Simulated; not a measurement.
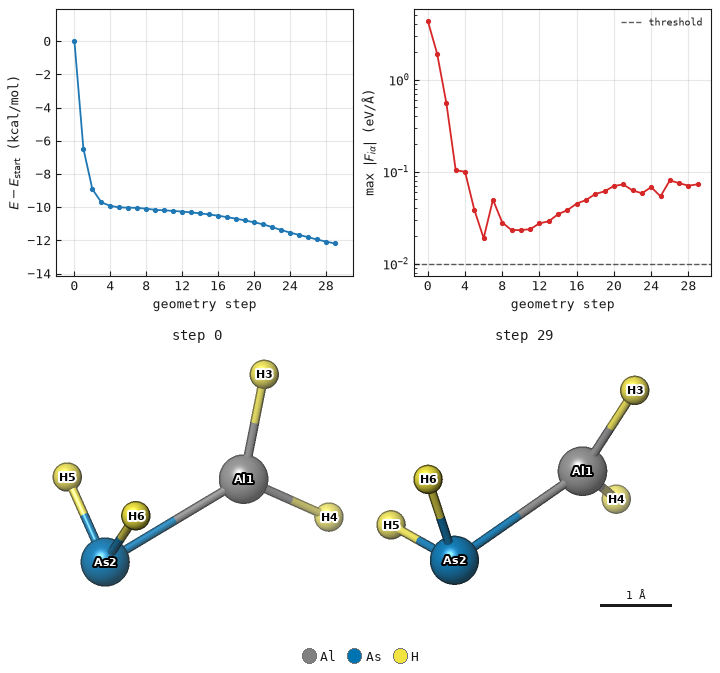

First and last geometry of a relaxation of AlAsH$_{4}$, with the history of the run. The picture is a ball-and-stick view, seen from a free direction.

Method: RKS PBE0-D4/def2-TZVP.

Input
```yaml
crystal:
  periodic: [false, false, false]
  atoms:
    - {symbol: Al, position_ang: [-0.261895, -0.801773, -0.121859]}
    - {symbol: As, position_ang: [-0.321145, 1.590396, -0.335817]}
    - {symbol: H, position_ang: [0.887235, -1.550830, 0.673560]}
    - {symbol: H, position_ang: [-1.325028, -1.886780, -0.697737]}
    - {symbol: H, position_ang: [1.001440, 1.360425, -0.561272]}
    - {symbol: H, position_ang: [0.026419, 1.435316, 1.160040]}
basis:
  gaussian: {orbitals: def2-TZVP}
hamiltonian: {xc: pbe0, dispersion: d4}
relax: {f_tol: 0.01, max_steps: 30, max_displacement: 0.05}
```

Run as
```bash
dft run in.yaml --threads 2 --pin off --events-out ev --progress --plain --max-ram 3481MiB
```

### What do the curves and the structures tell?

The relaxation stopped without meeting its thresholds, so the last structure isn't shown to be converged. It used up its limit of 30 steps. The atom that moves furthest after the best rigid fit is H5 (0.81 Å). Largest moves by element: H 0.81 Å, As 0.49 Å, Al 0.22 Å. Among the contacts that change: As2–H5 1.361 → 1.529 Å, Al1–H4 1.625 → 1.589 Å, Al1–As2 2.402 → 2.431 Å, As2–H6 1.544 → 1.524 Å. Bond angles that change, for instance: Al1–As2–H6 78.9° → 92.1°, H3–Al1–H4 109.7° → 120.3°, As2–Al1–H4 128.1° → 118.0°. Among other motions, groups turn about Al1–As2 by about 75°. The energy falls by 12.2 kcal/mol in 29 geometry steps. The largest force component goes from 4.4 to 0.073 eV/Å. Cost: 3.2 min on 2 threads of Intel Xeon @ 2.50GHz (shared host).

```
step  E − E(0), kcal/mol  largest force component, eV/Å
   0                0.00                         4.3584
   1               -6.47                         1.9234
   2               -8.92                         0.5541
   3               -9.71                         0.1038
   4               -9.93                         0.0999
   5              -10.02                         0.0385
   6              -10.03                         0.0189
   7              -10.05                         0.0496
   8              -10.09                         0.0280
   9              -10.16                         0.0232
  10              -10.19                         0.0232
  11              -10.23                         0.0237
  12              -10.27                         0.0275
  13              -10.32                         0.0289
  14              -10.38                         0.0346
  15              -10.44                         0.0382
  16              -10.52                         0.0451
  17              -10.60                         0.0492
  18              -10.70                         0.0573
  19              -10.80                         0.0612
  20              -10.92                         0.0701
  21              -11.03                         0.0726
  22              -11.21                         0.0626
  23              -11.37                         0.0583
  24              -11.54                         0.0680
  25              -11.67                         0.0539
  26              -11.81                         0.0805
  27              -11.95                         0.0750
  28              -12.08                         0.0705
  29              -12.19                         0.0730
```
